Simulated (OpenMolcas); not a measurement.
## Run report: AlHClF (charge +1), single-point calculation

System: AlHClF, charge +1, multiplicity 2.
Method: HF/STO-3G, UHF (OpenMolcas 26.06).

The geometry is that of the parent species in another charge or spin state. The geometry comes from this level: GFN2-xTB.

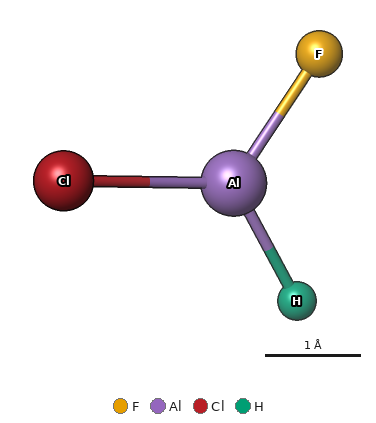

The input geometry (ball-and-stick view, seen at a tilt). Sticks mark near contacts.

## Input
```
* AlClFH Hartree-Fock

&GATEWAY
 BasLib=$CurrDir
 Coord
 4
 angstrom
 F        0.511540      -0.961280       1.247950
 Al       0.062570       0.041320       0.018420
 Cl      -1.614690      -0.246020      -1.063620
 H        1.040570       1.165980      -0.202740
 Basis=STO-3G
 Group=NoSym

&SEWARD

&SCF
 UHF
 Charge=1
 Spin=2
 Scramble=0.25
 PrOrbitals=1 1
```

Machine: 1 thread of Intel Xeon @ 2.90GHz (Ice Lake), 32 GiB of memory available, shared host.

Launch command:
```bash
export MOLCAS_MEM=1860
pymolcas step1.inp > step1.log
```

## Log
```
--- Start Module: gateway ---

                                              &GATEWAY

                       available to each process: 1.9 GB of memory, 1 thread

 Basis Set     1 Label: F.STO-3G
 Basis set is read from library:.
 basistype.tbl is not found

 Basis Set     2 Label: AL.STO-3G
 Basis set is read from library:.
 basistype.tbl is not found

 Basis Set     3 Label: CL.STO-3G
 Basis set is read from library:.
 basistype.tbl is not found

 Basis Set     4 Label: H.STO-3G
 Basis set is read from library:.
 basistype.tbl is not found

++    Symmetry information:
      ---------------------

                    Character Table for C1

                             E
                    a        1  x, y, xy, Rz, z, xz, Ry, yz, Rx, I
--

++    Basis set information:
      ----------------------

      Basis set label: F.STO-3G.........

      Electronic valence basis set:
      ------------------
      Associated Effective Charge   9.000000 au
      Associated Actual Charge      9.000000 au
      Nuclear Model: Point charge

      Shell  nPrim  nBasis  Cartesian Spherical Contaminant
         s       6       2        X
         p       3       1        X

      Basis set label: AL.STO-3G.........

      Electronic valence basis set:
      ------------------
      Associated Effective Charge  13.000000 au
      Associated Actual Charge     13.000000 au
      Nuclear Model: Point charge

      Shell  nPrim  nBasis  Cartesian Spherical Contaminant
         s       9       3        X
         p       6       2        X

      Basis set label: CL.STO-3G.........

      Electronic valence basis set:
      ------------------
      Associated Effective Charge  17.000000 au
      Associated Actual Charge     17.000000 au
      Nuclear Model: Point charge

      Shell  nPrim  nBasis  Cartesian Spherical Contaminant
         s       9       3        X
         p       6       2        X

      Basis set label: H.STO-3G.........

      Electronic valence basis set:
      ------------------
      Associated Effective Charge   1.000000 au
      Associated Actual Charge      1.000000 au
      Nuclear Model: Point charge

      Shell  nPrim  nBasis  Cartesian Spherical Contaminant
         s       3       1        X
--

++    Molecular structure info:
      -------------------------

                    ************************************************
                    **** Cartesian Coordinates / bohr, angstrom ****
                    ************************************************

     Center  Label                x              y              z                     x              y              z
        1      F1               0.966671      -1.816556       2.358284              0.511540      -0.961280       1.247950
        2      AL2              0.118240       0.078083       0.034809              0.062570       0.041320       0.018420
        3      CL3             -3.051322      -0.464910      -2.009951             -1.614690      -0.246020      -1.063620
        4      H4               1.966392       2.203383      -0.383123              1.040570       1.165980      -0.202740

                    ***************************************
                    *    InterNuclear Distances / bohr    *
                    ***************************************

               1 F1            2 AL2           3 CL3           4 H4
    1 F1       0.000000
    2 AL2      3.115771        0.000000
    3 CL3      6.087091        3.810775        0.000000
    4 H4       4.967360        2.847320        5.911329        0.000000

                    *******************************************
                    *    InterNuclear Distances / angstrom    *
                    *******************************************

               1 F1            2 AL2           3 CL3           4 H4
    1 F1       0.000000
    2 AL2      1.648795        0.000000
    3 CL3      3.221150        2.016575        0.000000
    4 H4       2.628614        1.506737        3.128141        0.000000
--

            Nuclear Potential Energy            129.93286835 au

--- Stop Module: gateway /rc=_RC_ALL_IS_WELL_ ---

--- Start Module: seward ---

                                              &SEWARD

                       available to each process: 1.9 GB of memory, 1 thread

               SEWARD will generate:
                  Multipole Moment integrals up to order  2
                  Kinetic Energy integrals
                  Nuclear Attraction integrals (point charge)
                  One-Electron Hamiltonian integrals
                  Velocity integrals
                  Orbital angular momentum around ( -1.0147  -0.5667  -0.3042 )
                  Velocity quadrupole around ( -1.0147  -0.5667  -0.3042 )
                  Two-Electron Repulsion integrals

                   Integrals are discarded if absolute value <: 1.00E-14
                   Integral cutoff threshold is set to       <: 1.00E-16

            Nuclear Potential Energy            129.93286835 au

      Basis set specifications :
      Symmetry species         a
      Basis functions           24

--- Stop Module: seward /rc=_RC_ALL_IS_WELL_ ---

--- Start Module: scf ---

                                                &SCF

                       available to each process: 1.9 GB of memory, 1 thread

++    Input section:
      --------------

      Header of the integral files:

      Cartesian coordinates in angstrom:
      -----------------------------------------------------
      No.  Label        X            Y            Z
      -----------------------------------------------------
       1   F1         0.51154000  -0.96128000   1.24795000
       2   AL2        0.06257000   0.04132000   0.01842000
       3   CL3       -1.61469000  -0.24602000  -1.06362000
       4   H4         1.04057000   1.16598000  -0.20274000
      -----------------------------------------------------
      Nuclear repulsion energy =  129.93286835
--

++    Orbital specifications:
      -----------------------

      Symmetry species               1
                                     a
      Frozen orbitals                0
      Start temperature = 0.500
      End temperature   = 0.010
      Temperature Factor= 0.460
      Deleted orbitals               0
      Total number of orbitals      24
      Number of basis functions     24
--

      Molecular charge                           1.000

++    Optimization specifications:
      ----------------------------

      SCF Algorithm: Conventional USCF
      D(i)-D(i-1) density differences are used
      Number of density matrices in core                 5
      Maximum number of NDDO SCF iterations            400
      Maximum number of HF SCF iterations              400
      Threshold for SCF energy change             1.00E-09
      Threshold for density matrix                1.00E-04
      Threshold for Fock matrix                   1.50E-04
      Threshold for linear dependence             1.00E-09
      Threshold at which DIIS is turned on        1.50E-01
      Maximum depth in the DIIS procedure                5
      Maximum depth in the BFGS Hessian update          30
      Threshold at which QNR/C2DIIS is turned on  7.50E-02
      Threshold for Norm(delta) (QNR/C2DIIS)      1.00E-03
      All orbitals punched on: UHFORB
--

      Input vectors read from INPORB
      Orbital file label: *Guess orbitals
      Start orbitals are scrambled in order to introduce symmetry breaking

++ Convergence information
                               UHF SCF        iterations: Energy and convergence statistics

Iter     Tot. SCF        One-elec.       Two-elec.     Energy      Max Dij or  Max Fij      DNorm      TNorm      AccCon     Time
         Energy          Energy          Energy        Change      Delta Norm                                                in Sec.
   1  -787.800858539 -1346.277925853   428.544198962   0.00E+00    1.49E-01*   1.14E+01*    1.01E+01   1.12E+02   None         0.
   2  -790.137557894 -1349.006919935   428.936493689  -2.34E+00*   3.66E-01*   4.74E-01*    4.43E+00   1.12E+02   EDIIS        0.
   3  -791.566396436 -1350.465602715   428.966337927  -1.43E+00*   1.97E-01*   9.06E-02*    3.73E+00   1.12E+02   EDIIS        0.
   4  -791.782144211 -1350.232765020   428.517752457  -2.16E-01*   1.81E-01*   1.34E-01*    1.33E+00   1.12E+02   EDIIS        0.
   5  -791.832307515 -1350.397503869   428.632328003  -5.02E-02*   1.83E-01*   8.50E-02*    1.39E+00   1.11E+02   EDIIS        0.
   6  -791.974585307 -1351.051306650   429.143852991  -1.42E-01*   7.70E-02*   5.93E-02*    1.19E+00   1.12E+02   EDIIS        0.
   7  -791.985387101 -1350.744417455   428.826162003  -1.08E-02*   4.74E-02*   1.52E-02*    2.99E-01   1.12E+02   EDIIS        0.
   8  -791.987207463 -1350.714314111   428.794238296  -1.82E-03*   2.78E-02*   1.12E-02*    1.46E-01   1.12E+02   EDIIS        0.

       Fermi aufbau procedure completed!
      nOcc(alpha)=   20
      nOcc(beta) =   19

   9  -791.988113133 -1350.712559504   428.791578019  -9.06E-04*   3.77E-02*   2.57E-03*    9.33E-02   1.12E+02   c2DIIS       0.
  10  -791.988432460 -1350.713397898   428.792097087  -3.19E-04*   6.47E-02*   6.60E-03*    8.94E-02   1.12E+02   QNRc2DIIS    0.
  11  -791.989245839 -1350.718068538   428.795954346  -8.13E-04*   7.37E-02*   7.92E-03*    9.33E-02   1.12E+02   QNRc2DIIS    0.
  12  -791.990272234 -1350.726934384   428.803793798  -1.03E-03*   8.80E-02*   9.75E-03*    1.06E-01   1.12E+02   QNRc2DIIS    0.
  13  -791.991680236 -1350.734855791   428.810307203  -1.41E-03*   1.04E-01*   1.17E-02*    1.26E-01   1.12E+02   QNRc2DIIS    0.
  14  -791.993647197 -1350.738568318   428.812052770  -1.97E-03*   1.22E-01*   1.39E-02*    1.50E-01   1.12E+02   QNRc2DIIS    0.
  15  -791.996360042 -1350.732628749   428.803400355  -2.71E-03*   1.40E-01*   1.62E-02*    1.76E-01   1.12E+02   QNRc2DIIS    0.
  16  -791.999960554 -1350.711208856   428.778379950  -3.60E-03*   1.55E-01*   1.83E-02*    2.02E-01   1.12E+02   QNRc2DIIS    0.
  17  -792.004435125 -1350.669064800   428.731761323  -4.47E-03*   1.64E-01*   1.97E-02*    2.24E-01   1.12E+02   QNRc2DIIS    0.
  18  -792.009504035 -1350.604840838   428.662468452  -5.07E-03*   1.63E-01*   1.99E-02*    2.37E-01   1.12E+02   QNRc2DIIS    0.
  19  -792.014641844 -1350.523491653   428.575981457  -5.14E-03*   7.18E-02*   1.87E-02*    2.36E-01   1.12E+02   QNRc2DIIS    0.
  20  -792.016899860 -1350.481746505   428.531978293  -2.26E-03*   7.00E-02*   1.80E-02*    1.04E-01   1.12E+02   QNRc2DIIS    0.
  21  -792.019035676 -1350.439936430   428.488032403  -2.14E-03*   6.68E-02*   1.69E-02*    1.01E-01   1.12E+02   QNRc2DIIS    0.
  22  -792.020998130 -1350.399186953   428.445320470  -1.96E-03*   5.75E-01*   1.57E-02*    9.66E-02   1.12E+02   QNRc2DIIS    0.
  23  -792.003620832 -1350.552918834   428.616429650   1.74E-02*   2.27E-01*   2.53E-02*    8.40E-01   1.12E+02   QNRc2DIIS    0.
  24  -792.011381803 -1350.488165081   428.543914926  -7.76E-03*   1.84E-01*   2.47E-02*    3.26E-01   1.12E+02   QNRc2DIIS    0.
  25  -792.017691832 -1350.425129973   428.474569789  -6.31E-03*   1.49E-01*   2.19E-02*    2.69E-01   1.12E+02   QNRc2DIIS    0.
  26  -792.022295093 -1350.366110013   428.410946568  -4.60E-03*   1.40E-01*   1.79E-02*    2.22E-01   1.12E+02   QNRc2DIIS    0.
  27  -792.026333693 -1350.287120643   428.327918598  -4.04E-03*   9.11E-01*   1.44E-02*    2.06E-01   1.12E+02   QNRc2DIIS    0.
  28  -792.024288042 -1349.855282819   427.898126426   2.05E-03*   5.60E-01*   4.34E-02*    1.30E+00   1.12E+02   QNRc2DIIS    0.
  29  -792.034069483 -1350.086170825   428.119232990  -9.78E-03*   4.12E-02*   1.39E-02*    8.28E-01   1.12E+02   QNRc2DIIS    0.
  30  -792.034820365 -1350.068802687   428.101113969  -7.51E-04*   5.62E-02*   1.35E-02*    5.56E-02   1.12E+02   QNRc2DIIS    0.
  31  -792.035847894 -1350.054528940   428.085812694  -1.03E-03*   8.63E-01*   1.33E-02*    7.68E-02   1.12E+02   QNRc2DIIS    0.
  32  -792.040955465 -1349.873627364   427.899803547  -5.11E-03*   2.61E-01*   1.25E-02*    1.11E+00   1.12E+02   QNRc2DIIS    0.
  33  -792.042558761 -1349.910337982   427.934910869  -1.60E-03*   2.96E-02*   4.13E-03*    3.50E-01   1.12E+02   QNRc2DIIS    0.
  34  -792.042757158 -1349.908008976   427.932383467  -1.98E-04*   1.24E-01*   3.74E-03*    3.85E-02   1.12E+02   QNRc2DIIS    0.
  35  -792.043115484 -1349.909536664   427.933552829  -3.58E-04*   8.31E-02*   3.01E-03*    1.64E-01   1.12E+02   QNRc2DIIS    0.
  36  -792.043353463 -1349.886760575   427.910538760  -2.38E-04*   2.28E-02*   1.07E-03*    1.06E-01   1.12E+02   QNRc2DIIS    0.
  37  -792.043372676 -1349.880897469   427.904656441  -1.92E-05*   1.24E-02*   8.41E-04*    2.95E-02   1.12E+02   QNRc2DIIS    0.
  38  -792.043378507 -1349.877308133   427.901061274  -5.83E-06*   7.93E-03*   7.08E-04*    1.53E-02   1.12E+02   QNRc2DIIS    0.
  39  -792.043383217 -1349.877061529   427.900809961  -4.71E-06*   7.87E-03*   6.23E-04*    1.20E-02   1.12E+02   QNRc2DIIS    0.
  40  -792.043386440 -1349.876680295   427.900425504  -3.22E-06*   1.15E-02*   5.42E-04*    1.04E-02   1.12E+02   QNRc2DIIS    0.
  41  -792.043388954 -1349.876187079   427.899929773  -2.51E-06*   7.10E-03*   5.52E-04*    1.48E-02   1.12E+02   QNRc2DIIS    0.
  42  -792.043391755 -1349.876096302   427.899836196  -2.80E-06*   1.12E-01*   5.81E-04*    8.55E-03   1.12E+02   QNRc2DIIS    0.
  43  -792.043429259 -1349.878513490   427.902215879  -3.75E-05*   2.38E-03*   5.30E-04*    1.35E-01   1.12E+02   QNRc2DIIS    0.
  44  -792.043430685 -1349.877836499   427.901537463  -1.43E-06*   4.93E-03*   2.81E-04*    4.19E-03   1.12E+02   QNRc2DIIS    0.
  45  -792.043431456 -1349.877575325   427.901275517  -7.72E-07*   5.11E-04    5.95E-05     7.39E-03   1.12E+02   QNRc2DIIS    0.
  46  -792.043431507 -1349.877621714   427.901321856  -5.04E-08*   8.06E-04    4.10E-05     9.25E-04   1.12E+02   QNRc2DIIS    0.
  47  -792.043431556 -1349.877818147   427.901518240  -4.93E-08*   1.20E-04    8.82E-06     1.51E-03   1.12E+02   QNRc2DIIS    0.
  48  -792.043431557 -1349.877813838   427.901513929  -1.40E-09*   4.27E-05    2.94E-06     2.13E-04   1.12E+02   QNRc2DIIS    0.
  49  -792.043431558 -1349.877800590   427.901500681  -2.05E-10    8.56E-06    9.28E-07     8.66E-05   1.12E+02   QNRc2DIIS    0.

       Convergence after  49 Iterations
--

 *****************************************************************************************************************************
 *                                             SCF/KS-DFT Program, Final results                                             *
 *                                                       Final Results                                                       *
 *****************************************************************************************************************************

::    Total SCF energy                               -792.0434315577
      One-electron energy                           -1349.8778005899
      Two-electron energy                             427.9015006805
      Nuclear repulsion energy                        129.9328683518
      Kinetic energy (interpolated)                   778.1726922649
      Virial theorem                                    1.0178247572
      Total spin, S(S+1)                                0.7522086535
      Total spin, S                                     0.5011037176
      Max non-diagonal density matrix element           0.0000037058
      Max non-diagonal Fock matrix element              0.0000010816

      All orbitals with orbital energies smaller than  E(LUMO)+0.5 are printed

++    Molecular orbitals:
      -------------------

      Title: UHF orbitals (alpha)

      Molecular orbitals for symmetry species 1: a

          Orbital            1         2         3         4         5         6         7         8         9        10
          Energy         -103.8796  -58.2169  -26.6309  -10.5665   -8.0104   -8.0047   -8.0044   -5.1363   -3.3667   -3.3627
          Occ. No.          1.0000    1.0000    1.0000    1.0000    1.0000    1.0000    1.0000    1.0000    1.0000    1.0000

          Orbital           11        12        13        14        15        16        17        18        19        20
          Energy           -3.3619   -2.0790   -1.2204   -1.1726   -1.1039   -1.0682   -0.7420   -0.6508   -0.6111   -0.6048
          Occ. No.          1.0000    1.0000    1.0000    1.0000    1.0000    1.0000    1.0000    1.0000    1.0000    1.0000

          Orbital           21        22        23        24
          Energy            0.0138    0.0291    0.2845    0.3845
          Occ. No.          0.0000    0.0000    0.0000    0.0000

--

      All orbitals with orbital energies smaller than  E(LUMO)+0.5 are printed

++    Molecular orbitals:
      -------------------

      Title: UHF orbitals (beta)

      Molecular orbitals for symmetry species 1: a

          Orbital            1         2         3         4         5         6         7         8         9        10
          Energy         -103.8794  -58.2177  -26.6009  -10.5662   -8.0091   -8.0046   -8.0043   -5.1379   -3.3682   -3.3649
          Occ. No.          1.0000    1.0000    1.0000    1.0000    1.0000    1.0000    1.0000    1.0000    1.0000    1.0000

          Orbital           11        12        13        14        15        16        17        18        19        20
          Energy           -3.3626   -1.8884   -1.2175   -1.0501   -1.0135   -0.7325   -0.6500   -0.6103   -0.6030   -0.2044
          Occ. No.          1.0000    1.0000    1.0000    1.0000    1.0000    1.0000    1.0000    1.0000    1.0000    0.0000

          Orbital           21        22        23
          Energy            0.0116    0.0411    0.2924
          Occ. No.          0.0000    0.0000    0.0000

--

++    Molecular charges:
      ------------------

      Mulliken charges per centre and basis function type
      ---------------------------------------------------

                            F1                      AL2                     CL3                     H4
                     alpha        beta       alpha        beta       alpha        beta       alpha        beta
      1s           1.9945      1.9855      2.4191      2.4448      2.9960      2.9966      0.5804      0.5236
      2px          0.9841      0.3816      1.1964      1.2195      1.8132      1.7957      0.0000      0.0000
      2pz          0.9492      0.9337      1.0850      1.0956      1.8899      1.8809      0.0000      0.0000
      2py          0.9663      0.5992      1.1559      1.1730      1.9701      1.9702      0.0000      0.0000
      Total        4.8941      3.9001      5.8563      5.9329      8.6692      8.6434      0.5804      0.5236
      Total              8.7942                 11.7892                 17.3126                  1.1040

      Charge            0.2058                  1.2108                 -0.3126                 -0.1040

      Total electronic charge=   39.000000

      Total            charge=    1.000000
--

++    Molecular orbitals:
      -------------------

      Title: Natural orbitals

      Molecular orbitals for symmetry species 1: a

          Orbital            1         2         3         4         5         6         7         8         9        10
          Energy         -103.8795  -58.2173  -26.6118  -10.5663   -8.0097   -8.0047   -8.0044   -5.1371   -3.3673   -3.3638
          Occ. No.          2.0000    2.0000    2.0000    2.0000    2.0000    2.0000    2.0000    2.0000    2.0000    2.0000

          Orbital           11        12        13        14        15        16        17        18        19        20
          Energy           -3.3620   -1.4231   -1.2411   -0.6160   -0.6165   -1.0357   -0.7489   -1.3719   -0.8875   -0.6691
          Occ. No.          2.0000    2.0000    2.0000    2.0000    2.0000    1.9999    1.9999    1.9997    1.9994    1.0000

          Orbital           21        22        23        24
          Energy            0.2796    0.2224    0.2096    0.0127
          Occ. No.          0.0006    0.0003    0.0001    0.0001

--

++    Molecular properties:
      ---------------------

      Charge (e):
                      =    1.0000
      Dipole Moment (debye):
      Origin of the operator (angstrom)=   -0.5370   -0.2999   -0.1610
                   X=  5.1282E+00               Y= -4.4990E-01               Z=  4.4952E+00           Total=  6.8343E+00
      Center of Charge (angstrom)
                     X=    0.53069850               Y=   -0.39353086               Z=    0.77490952
      Quadrupole Moment (debye*angstrom):
      Origin of the operator (angstrom)=   -0.5370   -0.2999   -0.1610
                  XX= -2.2748E+01              XY= -1.5021E+00              XZ=  6.3521E-01              YY= -2.2967E+01
                  YZ= -2.0641E-01              ZZ= -2.1171E+01
      In traceless form (debye*angstrom)
                  XX= -6.7949E-01              XY= -2.2532E+00              XZ=  9.5282E-01              YY= -1.0073E+00
                  YZ= -3.0961E-01              ZZ=  1.6868E+00
--

--- Stop Module: scf /rc=_RC_ALL_IS_WELL_ ---
--- Module scf spent 1 second ---

.##################.
.# Happy landing! #.
.##################.

    Timing: Wall=2.51 User=2.04 System=0.46
```

## Summary

```csv
quantity,value
outcome,converged
total energy,−792.043432 hartree
basis functions,24
⟨S²⟩,0.752
wall time,2.8 s
peak memory,0.37 GiB
```
